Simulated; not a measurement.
**Two runs on Gd**

System: Gd (Fm-3m, 1 atom in the cell).
Method of run 1: DFT PBE+U, scalar-relativistic, plane waves, PAW, Ueff = 6 eV on Gd f, spin-polarised.

The structure was built on a prototype by a generator; it need not be a known phase. Text and figures count atoms from 1; the logs count them from 0 in places.

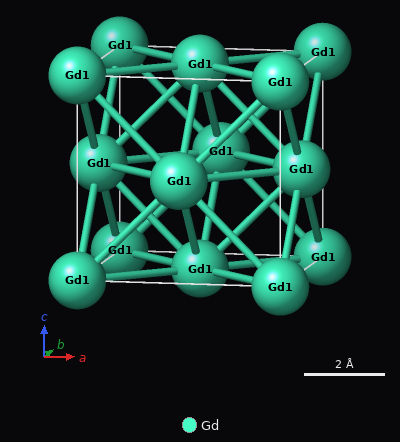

Figure 1. The structure as given in the input (ball-and-stick view of the cell 4 times as large as that of the calculation, set on its symmetry axes, seen slightly off an axis; atoms are numbered from 1 in the order of the input). Near neighbours in the crystal (not all of them lie inside the picture): Gd has 12 Gd at 3.70 Å.

## The input, run 1
```yaml
crystal:
  lattice:
    - [0.0, 2.6132303983, 2.6132303983]
    - [2.6132303983, 0.0, 2.6132303983]
    - [2.6132303983, 2.6132303983, 0.0]
  atoms:
    - { symbol: Gd, position: [0.0, 0.0, 0.0], spin: 8.56 }
basis:
  ecutwfc: 420
  ecutrho_ratio: 4
kpoints:
  mp_grid: { grid: [8, 8, 8] }
hamiltonian:
  xc: pbe
  hubbard:
    sites:
      - { species: Gd, l: f, u_eff: 6.0, starting_ns: start.occupation_matrices }
    ns_hold: { iters: 6 }
scf:
  occupations: { method: gaussian, width: 0.05 }
  lower_state_search: "off"
output:
  forces: true
  stress: true
  eigenvalues: true
  populations: true
  hubbard: { sites: [{ species: Gd, l: f }] }
magnetization:
  spin_polarized: true
```

Hardware: 4 threads of an Arm (aarch64) CPU, shared host.

## Output, shortened to warnings, some set-up lines, iterations and results (run 1)
```
Basis set: ecut = 420 eV, 725 PW (Γ), exchange–correlation on 50×50×50 points (8 copies of the dense FFT grid, shifted against one another)
Symmetry: 48 space group operations
k-points: 29 of 512
Initial density: superposition of atomic densities (chi_scale 0.1, normalization cell)
[...]
SCF iter   1: F=—  HF=-9329.626389 eV  |F-HF|=—  |Δ(HF+E_count)|=         —  Δρ=2.41e-1 (↑1.87e-1 ↓2.41e-1)  dr2=1.07e0  dr2_m=1.49e1  M=8.542 μB ∫|m|=8.542 μB  β_m=0.30  …
SCF iter   2: F=—  HF=-9330.529148 eV  |F-HF|=—  |Δ(HF+E_count)|=   9.03e-1  Δρ=1.68e-1 (↑1.47e-1 ↓1.68e-1)  dr2=1.11e-1  dr2_m=8.08e0  M=8.536 μB ∫|m|=8.536 μB  β_m=1.00  …
SCF iter   3: F=—  HF=-9329.626263 eV  |F-HF|=—  |Δ(HF+E_count)|=   9.03e-1  Δρ=1.62e-2 (↑9.89e-3 ↓1.62e-2)  dr2=2.59e-2  dr2_m=4.85e-2  M=8.182 μB ∫|m|=8.182 μB  β_m=0.30  …
SCF iter   4: F=—  HF=-9330.933104 eV  |F-HF|=—  |Δ(HF+E_count)|=    1.31e0  Δρ=9.56e-3 (↑8.63e-3 ↓9.56e-3)  dr2=2.01e-3  dr2_m=2.59e-2  M=8.118 μB ∫|m|=8.118 μB  β_m=0.30  …
SCF iter   5: F=—  HF=-9331.523740 eV  |F-HF|=—  |Δ(HF+E_count)|=   5.91e-1  Δρ=6.26e-3 (↑6.26e-3 ↓6.19e-3)  dr2=5.86e-5  dr2_m=1.26e-2  M=8.080 μB ∫|m|=8.080 μB  β_m=0.30  …
[... 6 lines ...]
SCF iter  12: F=—  HF=-9332.078012 eV  |F-HF|=—  |Δ(HF+E_count)|=   5.83e-4  Δρ=2.37e-4 (↑2.36e-4 ↓2.37e-4)  dr2=7.76e-6  dr2_m=1.72e-5  M=7.831 μB ∫|m|=7.831 μB  β_m=0.90  …
SCF iter  13: F=—  HF=-9332.078090 eV  |F-HF|=—  |Δ(HF+E_count)|=   7.85e-5  Δρ=4.40e-5 (↑3.64e-5 ↓4.40e-5)  dr2=1.31e-7  dr2_m=5.06e-7  M=7.827 μB ∫|m|=7.827 μB  β_m=0.89  …
SCF iter  14: F=-9332.078091 eV  HF=-9332.078091 eV  |F-HF|=1.61e-7  |Δ(HF+E_count)|=   1.24e-6  Δρ=1.01e-5 (↑8.89e-6 ↓1.01e-5)  dr2=1.39e-8  dr2_m=2.79e-8  M=7.827 μB …
SCF iter  15: F=-9332.078092 eV  HF=-9332.078092 eV  |F-HF|=2.77e-8  |Δ(HF+E_count)|=   2.34e-7  Δρ=4.15e-6 (↑3.92e-6 ↓4.15e-6)  dr2=8.74e-10  dr2_m=5.18e-9  M=7.827 μB …
SCF 1 converged in 15 iterations: F = -9332.078092 eV  dr2 = 8.74e-10
SCF converged after 15 iterations
an eigenvalue changed by more than its tolerance at an iteration that met the thresholds in force, so the SCF went on 1 time: the last check found none over its tolerance
Magnetization: 7.8269 μB (12.9134 up, 5.0866 down)
Absolute magnetization: 7.8269 μB (∫|ρ↑−ρ↓|, with the PAW one-centre terms)
Spin contamination: 0.0051 ħ² per cell (⟨S²⟩ above its minimum at these occupations)
Per-site moments (μB) at R_I (Å): [(7.517958734667566, 1.5244621717386206)]
Free energy (F): -9332.078092 eV
Harris-Foulkes:  -9332.078092 eV  (|F-HF|=2.77e-8)
Internal energy: -9332.076198 eV  (E = F + TS)
E sigma→0 (E₀):  -9332.077145 eV
Entropy (-TS):   -0.001894 eV (-1.894 meV/atom)
Fermi energy:    11.337499 eV
--- Per-component energies (eV) ---
  E_band       = -78.694877
  E_kinetic    = 403.000937
  E_local      = -2194.831904  (includes V_loc(G=0)·N_el)
  E_nonlocal   = 285.316084
  E_hartree    = 901.447125
  E_xc         = -233.222827
  E_vxc        = -252.791601  (∫ρ·V_xc dr)
  E_hubbard    = 0.019392  (on-site DFT+U / exact-exchange correction)
  E_vhub       = -20.963478  (the Hubbard potential's part of the band-sum identity)
  E_paw        = -6447.429199  (= ΣΔE_a)
  E_vpaw       = -101.320627  (= ΣTr[D̂ρ^β])
  E_aug_tail   = 0.000000  (compensation charges beyond the density's cutoff)
  E_ewald      = -2046.375806
  E_smearing   = -0.001894  (= −TS)
  E_closure    = 0.000000  (closes the sum)
  Σ components = -9332.078092   (vs F -9332.078092, Δ=0.00e0)
--- Specified on-site occupations, and those of the state reported ---
  electrons in the specified blocks: 7.0007 specified, 7.0008 found
  site 0 (l=f) ↓: largest change of an orbital's occupation 0.0001; electrons 0.0033 specified, 0.0036 found; spectral distance 0.0001
  site 0 (l=f) ↑: largest change of an orbital's occupation 0.0000; electrons 6.9973 specified, 6.9971 found; spectral distance 0.0001
--- Forces (eV/Å), atoms counted from 1 ---
  atom   1  Gd     0.00000000     0.00000000     0.00000000
  max |Σ_I F_I| component: 1.31e-31 eV/Å
--- Stress (GPa, compression-positive) ---
       -1.779076       0.000000      -0.000000
        0.000000      -1.779076       0.000000
        0.000000       0.000000      -1.779076
  P = ⅓ Tr σ = -1.7791 GPa (-17.791 kbar)
Occupation matrices written to [file]
--- Löwdin populations: 1 site ---
  site symbol       q [e]    m [muB]
     0     Gd     17.9441     7.7941
  spilling = 0.003107 (of n_electrons = 18.000000)
--- Occupation matrices: 1 shell (run DFT+U table (all-electron-ortho-atomic); ε = 4.37e-5) ---
  Gd0 f_4F: site group Oh (m-3m)
[...]
```

For run 2 the input was changed thus:
```diff
-    - [0.0, 2.6132303983, 2.6132303983]
-    - [2.6132303983, 0.0, 2.6132303983]
-    - [2.6132303983, 2.6132303983, 0.0]
+    - [0.0, 2.6174084627, 2.6174084627]
+    - [2.6174084627, 0.0, 2.6174084627]
+    - [2.6174084627, 2.6174084627, 0.0]
```

Predict how the results change.

With the same functional and potentials, run 2 lies 2.0 meV per atom higher. The volume per atom goes from 35.69 to 35.86 Å³. The cell is scaled evenly with the atoms at fixed fractional positions, so −ΔP/Δ ln V estimates the bulk modulus midway between the two volumes: about 27 GPa. The SCF takes 16 iterations against 15.

## Output, shortened to warnings, some set-up lines, iterations and results (run 2)
```
Basis set: ecut = 420 eV, 725 PW (Γ), exchange–correlation on 50×50×50 points (8 copies of the dense FFT grid, shifted against one another)
Symmetry: 48 space group operations
k-points: 29 of 512
Initial density: superposition of atomic densities (chi_scale 0.1, normalization cell)
[...]
SCF iter   1: F=—  HF=-9329.624610 eV  |F-HF|=—  |Δ(HF+E_count)|=         —  Δρ=2.41e-1 (↑1.86e-1 ↓2.41e-1)  dr2=1.07e0  dr2_m=1.49e1  M=8.542 μB ∫|m|=8.542 μB  β_m=0.30  …
SCF iter   2: F=—  HF=-9330.528675 eV  |F-HF|=—  |Δ(HF+E_count)|=   9.04e-1  Δρ=1.67e-1 (↑1.46e-1 ↓1.67e-1)  dr2=1.11e-1  dr2_m=8.08e0  M=8.537 μB ∫|m|=8.537 μB  β_m=1.00  …
SCF iter   3: F=—  HF=-9329.624848 eV  |F-HF|=—  |Δ(HF+E_count)|=   9.04e-1  Δρ=1.61e-2 (↑9.86e-3 ↓1.61e-2)  dr2=2.59e-2  dr2_m=4.84e-2  M=8.185 μB ∫|m|=8.185 μB  β_m=0.30  …
SCF iter   4: F=—  HF=-9330.932533 eV  |F-HF|=—  |Δ(HF+E_count)|=    1.31e0  Δρ=9.53e-3 (↑8.65e-3 ↓9.53e-3)  dr2=1.94e-3  dr2_m=2.60e-2  M=8.120 μB ∫|m|=8.120 μB  β_m=0.30  …
SCF iter   5: F=—  HF=-9331.522482 eV  |F-HF|=—  |Δ(HF+E_count)|=   5.90e-1  Δρ=6.27e-3 (↑6.27e-3 ↓6.16e-3)  dr2=6.70e-5  dr2_m=1.27e-2  M=8.082 μB ∫|m|=8.082 μB  β_m=0.30  …
[... 7 lines ...]
SCF iter  13: F=—  HF=-9332.076118 eV  |F-HF|=—  |Δ(HF+E_count)|=   2.10e-6  Δρ=5.62e-5 (↑4.37e-5 ↓5.62e-5)  dr2=2.22e-6  dr2_m=2.84e-7  M=7.829 μB ∫|m|=7.829 μB  β_m=0.74  …
SCF iter  14: F=—  HF=-9332.076118 eV  |F-HF|=—  |Δ(HF+E_count)|=   2.87e-7  Δρ=1.92e-5 (↑1.49e-5 ↓1.92e-5)  dr2=5.39e-8  dr2_m=8.41e-8  M=7.829 μB ∫|m|=7.829 μB  β_m=0.87  …
SCF iter  15: F=-9332.076119 eV  HF=-9332.076119 eV  |F-HF|=6.29e-8  |Δ(HF+E_count)|=   7.08e-7  Δρ=5.98e-6 (↑5.82e-6 ↓5.98e-6)  dr2=3.13e-9  dr2_m=1.10e-8  M=7.829 μB …
SCF iter  16: F=-9332.076119 eV  HF=-9332.076119 eV  |F-HF|=3.31e-9  |Δ(HF+E_count)|=   1.25e-7  Δρ=1.43e-6 (↑1.38e-6 ↓1.43e-6)  dr2=3.66e-11  dr2_m=6.42e-10  M=7.828 μB …
SCF 1 converged in 16 iterations: F = -9332.076119 eV  dr2 = 3.66e-11
SCF converged after 16 iterations
an eigenvalue changed by more than its tolerance at an iteration that met the thresholds in force, so the SCF went on 1 time: the last check found none over its tolerance
Magnetization: 7.8284 μB (12.9142 up, 5.0858 down)
Absolute magnetization: 7.8284 μB (∫|ρ↑−ρ↓|, with the PAW one-centre terms)
Spin contamination: 0.0050 ħ² per cell (⟨S²⟩ above its minimum at these occupations)
Per-site moments (μB) at R_I (Å): [(7.518632304754035, 1.5268995003159367)]
Free energy (F): -9332.076119 eV
Harris-Foulkes:  -9332.076119 eV  (|F-HF|=3.31e-9)
Internal energy: -9332.074246 eV  (E = F + TS)
E sigma→0 (E₀):  -9332.075182 eV
Entropy (-TS):   -0.001873 eV (-1.873 meV/atom)
Fermi energy:    11.270690 eV
--- Per-component energies (eV) ---
  E_band       = -80.013159
  E_kinetic    = 402.901619
  E_local      = -2199.973378  (includes V_loc(G=0)·N_el)
  E_nonlocal   = 285.322237
  E_hartree    = 903.380916
  E_xc         = -233.181266
  E_vxc        = -252.734725  (∫ρ·V_xc dr)
  E_hubbard    = 0.019170  (on-site DFT+U / exact-exchange correction)
  E_vhub       = -20.963880  (the Hubbard potential's part of the band-sum identity)
  E_paw        = -6447.434285  (= ΣΔE_a)
  E_vpaw       = -101.326997  (= ΣTr[D̂ρ^β])
  E_aug_tail   = 0.000000  (compensation charges beyond the density's cutoff)
  E_ewald      = -2043.109258
  E_smearing   = -0.001873  (= −TS)
  E_closure    = 0.000000  (closes the sum)
  Σ components = -9332.076119   (vs F -9332.076119, Δ=0.00e0)
--- Specified on-site occupations, and those of the state reported ---
  electrons in the specified blocks: 7.0008 specified, 7.0007 found
  site 0 (l=f) ↓: largest change of an orbital's occupation 0.0000; electrons 0.0036 specified, 0.0036 found; spectral distance 0.0000
  site 0 (l=f) ↑: largest change of an orbital's occupation 0.0000; electrons 6.9971 specified, 6.9972 found; spectral distance 0.0000
--- Forces (eV/Å), atoms counted from 1 ---
  atom   1  Gd    -0.00000000     0.00000000    -0.00000000
  max |Σ_I F_I| component: 8.22e-32 eV/Å
--- Stress (GPa, compression-positive) ---
       -1.906458       0.000000       0.000000
        0.000000      -1.906458      -0.000000
       -0.000000      -0.000000      -1.906458
  P = ⅓ Tr σ = -1.9065 GPa (-19.065 kbar)
Occupation matrices written to [file]
--- Löwdin populations: 1 site ---
  site symbol       q [e]    m [muB]
     0     Gd     17.9426     7.7945
  spilling = 0.003187 (of n_electrons = 18.000000)
--- Occupation matrices: 1 shell (run DFT+U table (all-electron-ortho-atomic); ε = 2.16e-5) ---
  Gd0 f_4F: site group Oh (m-3m)
[...]
```

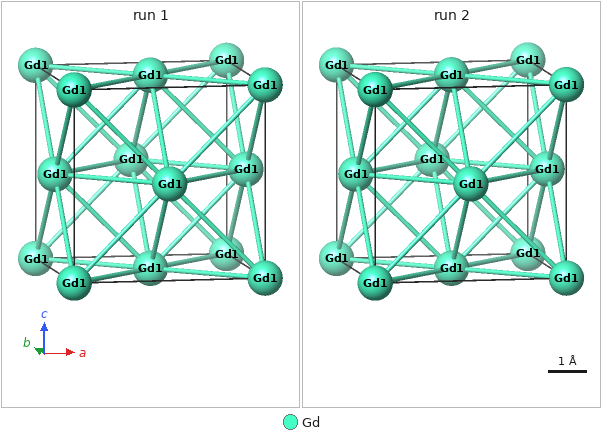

Figure 2. The two input geometries at one scale (ball-and-stick view of the cell 4 times as large as that of the calculation, set on its symmetry axes, seen slightly off an axis). No atom moves by more than 0.005 Å relative to the cell. Cell: a = b = c 5.226 → 5.235 Å (+0.2 %). Volume +0.5 %. Among the contacts that change: Gd1–Gd1 3.696 → 3.702 Å.

## The two runs side by side

```csv
quantity,run 1,run 2
outcome,converged,converged
free energy per atom (eV),−9332.0781,−9332.0761
"energy per atom, smearing taken to zero (eV)",−9332.0771,−9332.0752
gap on the mesh (eV),0.00,0.00
net moment of the cell (μB),7.83,7.83
absolute moment of the cell (μB),7.83,7.83
pressure (GPa),−1.78,−1.91
volume per atom (Å³),35.69,35.86
largest force (eV/Å),0.000,0.000
SCF iterations,15,16
irreducible k-points,29,29
plane waves at Γ,725,725
wall time (shared host),1.9 s,2 s
```

For both runs: DFT+U on an f shell has many self-consistent states, and spin–orbit coupling is left out here.
